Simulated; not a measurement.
## Electronic structure of CH₅F₂Si₂ (charge +1) in real space

```xyz
10

C    -0.2866    2.0010   -0.8660
F     1.2409   -0.1348   -2.2130
F     2.5824    1.4005   -0.5245
Si    1.1734    0.9456   -1.0667
Si   -0.7266    0.8216    0.5575
H    -1.0004    1.9848   -1.7049
H    -0.0819    3.0363   -0.5502
H    -1.7525   -0.2097    0.2961
H     0.6624   -0.0419    0.2373
H    -0.4478    1.2811    1.9343
```

Geometry: PBE0-D3(BJ)/def2-SVP.

These are results of isolated molecule in a Gaussian basis; Kohn-Sham density functional theory, functional PBE0, not measurements.

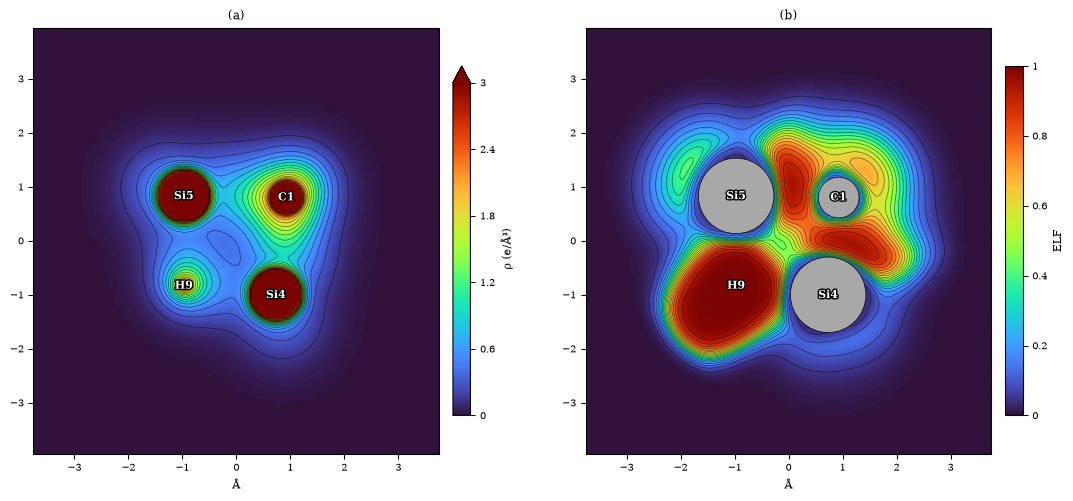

Figure 1. (a) total electron density; (b) ELF on the plane of atoms C1, Si4 and Si5. Grey discs cover the atomic cores in the ELF map.

### Read the bonding off the picture.

- The plane passes through C, Si and H nuclei.
- C–Si (1.81 Å): ρ is about 1.1 e/Å³ halfway; the ELF peaks at about 0.95 between the atoms: localised, covalent bonding.
- Si–Si (2.50 Å): ρ is about 0.42 e/Å³ halfway; the ELF is about 0.45 at the midpoint.
- C–Si (1.90 Å): ρ at the midpoint is about 0.91 e/Å³; the ELF peaks at about 0.95 between the atoms, as expected for a shared electron pair.

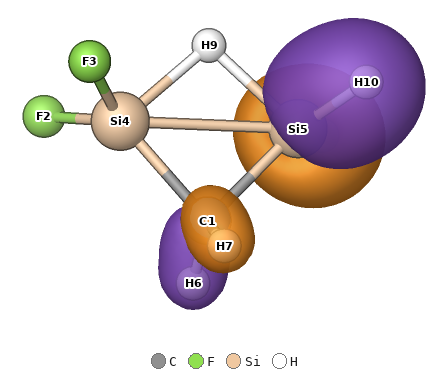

Figure 2. The HOMO−1 at ±0.15 Å⁻³ᐟ² (orange and purple are the two phases), seen at a tilt.

### Describe this orbital and give its energy.

By Hirshfeld shares it lies mainly on Si5 (about 40 %), H8 (about 25 %), H10 (about 25 %) and C1 (about 5 %). Its energy is −15.98 eV.

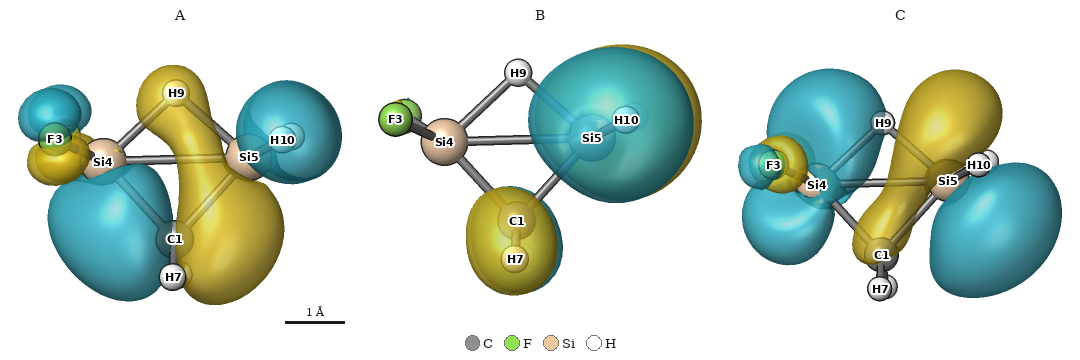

Figure 3. Three frontier orbitals at ±0.08 Å⁻³ᐟ² (yellow and cyan are the two phases), in no order.

### Which picture is the HOMO−1, the HOMO and the LUMO?

B is the HOMO−1 (−15.98 eV). By Hirshfeld shares it lies mainly on Si5 (about 40 %), H8 (about 25 %), H10 (about 25 %) and C1 (about 5 %). A is the HOMO (−15.04 eV). Its weight (Hirshfeld) is mainly on C1 (about 40 %), Si5 (about 20 %) and Si4 (about 15 %). C is the LUMO (−7.10 eV). By Hirshfeld shares it lies mainly on Si5 (about 45 %), Si4 (about 25 %) and H9 (about 5 %).

### What is the HOMO–LUMO gap?

7.94 eV between the orbital energies.

Cost: the run behind this (10 atoms in its input) took 14 s on 2 threads of Intel Xeon Platinum 8375C (Ice Lake). Command: `dft run input.yaml --threads 2 --pin off --max-ram 4350MiB --events-out events.jsonl --progress --plain --runs-dir runs`. The host was shared, and the program was a development build.
